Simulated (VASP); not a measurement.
# A VASP study of YCrO4 (PBEsol + U): structure first, properties next

Aim: relax YCrO4, then compute properties on the relaxed cell. The steps: relaxing cell and atoms (PBEsol + U), single point with fields (PBEsol + U), bands along the symmetry lines (PBEsol + U), total and projected DOS (PBEsol + U), volume scan with PBEsol + U, fit for PBEsol + U and independent-particle dielectric function (PBEsol + U). The start is a cell from a database of measured crystal structures.

Calculated with VASP 6.6.1; PBEsol, DFT+U (Cr d 3 eV), spin-polarised from a ferromagnetic start; plane waves and PAW (Y_sv, Cr_pv, O).

## (1) Starting point

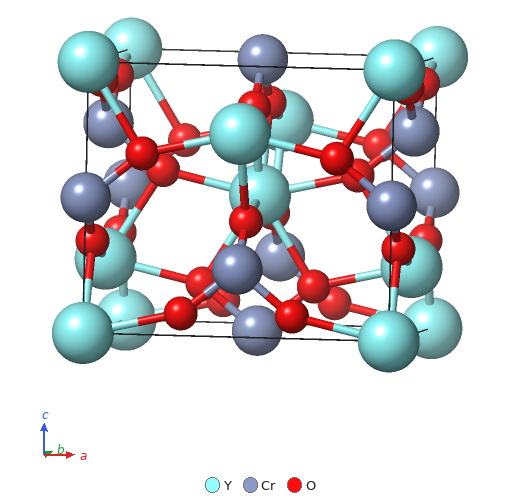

Start, viewed slightly off an axis; yttrium teal, chromium light blue, oxygen red. This picture shows the conventional cell, with its axes. Some periodic images of atoms are drawn too.

Structure file:

```xyz
12
Lattice="-3.5560 3.5560 3.1255 3.5560 -3.5560 3.1255 3.5560 3.5560 -3.1255" Properties=species:S:1:pos:R:3 pbc="T T T"
Y     0.0000    0.0000    0.0000
Y     0.0000    3.5560    1.5628
Cr    0.0000    0.0000    3.1255
Cr    3.5560    0.0000    1.5628
O     0.0000    1.2944    2.0753
O     2.2616    0.0000    0.5126
O     3.5560    2.2616   -1.0502
O     4.8504    0.0000    0.5126
O     3.5560   -1.2944    2.6129
O     2.2616    3.5560    1.0502
O     3.5560    1.2944    2.6129
O     1.2944    0.0000    4.1757
```

## (2) Relaxing cell and atoms (PBEsol + U)

The start need not lie at this functional's minimum. ISIF = 3 frees volume, shape and positions, and EDIFFG sets the threshold on forces and stress at which the search stops. PBEsol restores the gradient expansion of exchange and is tuned for the cells of solids. A Hubbard U penalises fractional filling of the localised shell, which semilocal functionals favour.

INCAR

```
SYSTEM = YCrO4
PREC = Accurate
ENCUT = 520
EDIFF = 1E-06
NELM = 100
ISMEAR = 0
SIGMA = 0.05
LREAL = .FALSE.
ALGO = Normal
GGA = PS
NBANDS = 69
ISPIN = 2
MAGMOM = 0 0 3 3 0 0 0 0 0 0 0 0
LDAU = .TRUE.
LDAUTYPE = 2
LDAUL = -1 2 -1
LDAUU = 0 3 0
LDAUJ = 0 0 0
LDAUPRINT = 1
LASPH = .TRUE.
LMAXMIX = 4
LORBIT = 11
LWAVE = .FALSE.
LCHARG = .FALSE.
KPAR = 8
IBRION = 2
NSW = 60
ISIF = 3
EDIFFG = -0.01
```

POSCAR

```
YCrO4
1.0
   -3.5560000000      3.5560000000      3.1255000000
    3.5560000000     -3.5560000000      3.1255000000
    3.5560000000      3.5560000000     -3.1255000000
Y Cr O
2 2 8
Direct
    0.0000000000      0.0000000000      0.0000000000
    0.7500000000      0.2500000000      0.5000000000
    0.5000000000      0.5000000000      0.0000000000
    0.2500000000      0.7500000000      0.5000000000
    0.5140000000      0.3320000000      0.1820000000
    0.0820000000      0.4000000000      0.3180000000
    0.1500000000      0.3320000000      0.8180000000
    0.0820000000      0.7640000000      0.6820000000
    0.2360000000      0.9180000000      0.3180000000
    0.6680000000      0.4860000000      0.8180000000
    0.6000000000      0.9180000000      0.6820000000
    0.6680000000      0.8500000000      0.1820000000
```

KPOINTS

```
Automatic mesh
0
Gamma
4 4 4
0 0 0
```

Potentials, in the order of the species: Y_sv, Cr_pv and O (PBE family, release 64).

Launch:

```sh
$ mpirun -np 8 vasp_std
```

The program printed:

```text
[banner, memory and clock lines left out]
running    8 mpi-ranks, on    1 nodes
 distrk:  each k-point on    1 cores,    8 groups
 distr:  one band on    1 cores,    1 groups

 POSCAR found type information on POSCAR Y CrO
 POSCAR found :  3 types and      12 ions
|                                                                             |
|           W    W    AA    RRRRR   N    N  II  N    N   GGGG   !!!           |
|           W    W   A  A   R    R  NN   N  II  NN   N  G    G  !!!           |
|           W    W  A    A  R    R  N N  N  II  N N  N  G       !!!           |
|           W WW W  AAAAAA  RRRRR   N  N N  II  N  N N  G  GGG   !            |
|           WW  WW  A    A  R   R   N   NN  II  N   NN  G    G                |
|           W    W  A    A  R    R  N    N  II  N    N   GGGG   !!!           |
|                                                                             |
|     For optimal performance we recommend to set                             |
|       NCORE = 2 up to number-of-cores-per-socket                            |
|     NCORE specifies how many cores store one orbital (NPAR=cpu/NCORE).      |
|     This setting can greatly improve the performance of VASP for DFT.       |
|     The default, NCORE=1 might be grossly inefficient on modern             |
|     multi-core architectures or massively parallel machines. Do your        |
|     Unfortunately you need to use the default for GW and RPA                |
|     calculations (for HF NCORE is supported but not extensively tested      |
|     yet).                                                                   |
|                                                                             |

|                                                                             |
|               ----> ADVICE to this user running VASP <----                  |
|                                                                             |
|     You enforced a specific xc type in the INCAR file but a different       |
|     [... a line on the potential file left out ...]
|     I HOPE YOU KNOW WHAT YOU ARE DOING!                                     |
|                                                                             |

 LDA part: xc-table for (Slater+PW92), standard interpolation
 POSCAR, INCAR and KPOINTS ok, starting setup
 FFT: planning ... GRIDC
 FFT: planning ... GRID_SOFT
 FFT: planning ... GRID
 WAVECAR not read
 entering main loop
       N       E                     dE             d eps       ncg     rms          rms(c)
DAV:   1     0.942339541574E+03    0.94234E+03   -0.49575E+04  3588   0.142E+03
DAV:   2    -0.303040468846E+02   -0.97264E+03   -0.90584E+03  3918   0.406E+02
DAV:   3    -0.122290305984E+03   -0.91986E+02   -0.90460E+02  4160   0.133E+02
DAV:   4    -0.126173790404E+03   -0.38835E+01   -0.38677E+01  5707   0.226E+01
DAV:   5    -0.126278623454E+03   -0.10483E+00   -0.10464E+00  4709   0.316E+00    0.807E+01
DAV:   6    -0.116407475717E+03    0.98711E+01   -0.13129E+02  4637   0.884E+01    0.554E+01
DAV:   7    -0.105801132487E+03    0.10606E+02   -0.10975E+02  4317   0.907E+01    0.444E+01
DAV:   8    -0.101910597493E+03    0.38905E+01   -0.12021E+01  4479   0.196E+01    0.212E+01
DAV:   9    -0.100957354816E+03    0.95324E+00   -0.21696E+00  5139   0.143E+01    0.101E+01
DAV:  10    -0.100919296665E+03    0.38058E-01   -0.69809E-01  4436   0.478E+00    0.498E+00
DAV:  11    -0.100917980872E+03    0.13158E-02   -0.16387E-01  4329   0.164E+00    0.169E+00
DAV:  12    -0.100917568510E+03    0.41236E-03   -0.13888E-02  4535   0.548E-01    0.626E-01
DAV:  13    -0.100917895873E+03   -0.32736E-03   -0.11051E-03  5010   0.216E-01    0.149E-01
DAV:  14    -0.100917965225E+03   -0.69352E-04   -0.19669E-04  4484   0.782E-02    0.646E-02
DAV:  15    -0.100917992381E+03   -0.27156E-04   -0.43770E-05  5032   0.298E-02    0.352E-02
DAV:  16    -0.100917999590E+03   -0.72088E-05   -0.71859E-06  4536   0.173E-02    0.198E-02
DAV:  17    -0.100918003482E+03   -0.38915E-05   -0.27954E-06  3688   0.679E-03    0.750E-03
DAV:  18    -0.100918003981E+03   -0.49925E-06   -0.57833E-07  2568   0.463E-03
   1 F= -.10091800E+03 E0= -.10091745E+03  d E =-.100918E+03  mag=     2.0000
 curvature:   0.00 expect dE= 0.000E+00 dE for cont linesearch  0.000E+00
 trial: gam= 0.00000 g(F)=  0.116E+01 g(S)=  0.124E+00 ort = 0.000E+00 (trialstep = 0.100E+01)
 search vector abs. value=  0.128E+01
 bond charge predicted
       N       E                     dE             d eps       ncg     rms          rms(c)
DAV:   1    -0.100508201435E+03    0.40980E+00   -0.32431E+02  3588   0.756E+01    0.169E+01
DAV:   2    -0.100862230726E+03   -0.35403E+00   -0.81670E+00  4344   0.137E+01    0.102E+01
DAV:   3    -0.101029545623E+03   -0.16731E+00   -0.15927E+00  4827   0.107E+01    0.113E+01
DAV:   4    -0.100517011950E+03    0.51253E+00   -0.13770E+00  4569   0.101E+01    0.241E+00
DAV:   5    -0.100505435101E+03    0.11577E-01   -0.14951E-01  4864   0.194E+00    0.203E+00
DAV:   6    -0.100505672091E+03   -0.23699E-03   -0.67755E-03  5004   0.344E-01    0.154E+00
DAV:   7    -0.100504940137E+03    0.73195E-03   -0.40299E-03  4592   0.304E-01    0.399E-01
DAV:   8    -0.100504487319E+03    0.45282E-03   -0.33383E-03  4243   0.239E-01    0.144E-01
DAV:   9    -0.100504489386E+03   -0.20668E-05   -0.15445E-04  4753   0.635E-02    0.406E-02
DAV:  10    -0.100504489520E+03   -0.13415E-06   -0.13630E-05  4420   0.172E-02    0.250E-02
DAV:  11    -0.100504486645E+03    0.28745E-05   -0.67191E-06  4803   0.132E-02    0.771E-03
DAV:  12    -0.100504486739E+03   -0.93649E-07   -0.12828E-06  2747   0.436E-03
   2 F= -.10050449E+03 E0= -.10050394E+03  d E =0.413517E+00  mag=     2.0000
[... from here on, the cycles between the ionic steps are left out ...]
   3 F= -.10113834E+03 E0= -.10113778E+03  d E =-.220332E+00  mag=     2.0000
   4 F= -.10113840E+03 E0= -.10113784E+03  d E =-.220401E+00  mag=     2.0000
   5 F= -.10117916E+03 E0= -.10117860E+03  d E =-.407572E-01  mag=     2.0000
   6 F= -.10117949E+03 E0= -.10117893E+03  d E =-.410830E-01  mag=     2.0000
   7 F= -.10118208E+03 E0= -.10118152E+03  d E =-.259419E-02  mag=     2.0000
   8 F= -.10118458E+03 E0= -.10118401E+03  d E =-.508940E-02  mag=     2.0000
   9 F= -.10118465E+03 E0= -.10118409E+03  d E =-.516567E-02  mag=     2.0000
  10 F= -.10118363E+03 E0= -.10118307E+03  d E =0.102021E-02  mag=     2.0000
 trial-energy change:    0.001020  1 .order    0.001016   -0.001449    0.003480
 step:   0.3701(harm=  0.3716)  dis= 0.00105  next Energy=  -101.184866 (dE=-0.212E-03)
 bond charge predicted
       N       E                     dE             d eps       ncg     rms          rms(c)
DAV:   1    -0.101185010499E+03   -0.13773E-02   -0.31216E-01  3588   0.232E+00    0.543E-01
DAV:   2    -0.101185099818E+03   -0.89319E-04   -0.70738E-03  4254   0.387E-01    0.320E-01
DAV:   3    -0.101184993332E+03    0.10649E-03   -0.61485E-04  4803   0.183E-01    0.244E-01
DAV:   4    -0.101184915012E+03    0.78320E-04   -0.59656E-04  4691   0.222E-01    0.107E-01
DAV:   5    -0.101184868253E+03    0.46759E-04   -0.12030E-04  4838   0.108E-01    0.637E-02
DAV:   6    -0.101184867686E+03    0.56699E-06   -0.15269E-05  4812   0.156E-02    0.383E-02
DAV:   7    -0.101184866647E+03    0.10396E-05   -0.30902E-06  3946   0.903E-03    0.709E-03
DAV:   8    -0.101184866653E+03   -0.67648E-08   -0.67960E-07  1949   0.494E-03
  11 F= -.10118487E+03 E0= -.10118430E+03  d E =-.212994E-03  mag=     2.0000
 curvature:  -0.24 expect dE=-0.109E-04 dE for cont linesearch -0.266E-07
 trial: gam= 0.04798 g(F)=  0.726E-05 g(S)=  0.376E-04 ort =-0.128E-04 (trialstep = 0.109E+01)
 search vector abs. value=  0.471E-04
 reached required accuracy - stopping structural energy minimisation
```

The job ended after 9.5 min (8 MPI ranks of Intel Xeon 6975P-C (Granite Rapids), shared host; peak memory 4.8 GiB).

Lines that name or quote the potential files are left out of all logs, and their timing lines are given in words.

[end of part 1 of 9]

[Lines on the potential files, build, host, timing and source positions are cut from VASP's logs without a mark.]

[Logs are printed without paths, hosts, clocks, repeated set-up lines and the standing remarks that a program may print on its own settings, such as how far it seeks lower states.]

[Hosts, paths, dates, database ids (printed as entryN), source tags and the programs' standing remarks are cut or masked in the printed files.]

[A measured line is paired with the nearest computed mode of its activity, which favours agreement.]

[In band tables of VASP the shares of atoms and orbitals are scaled to a sum of 1 inside the atoms' spheres.]
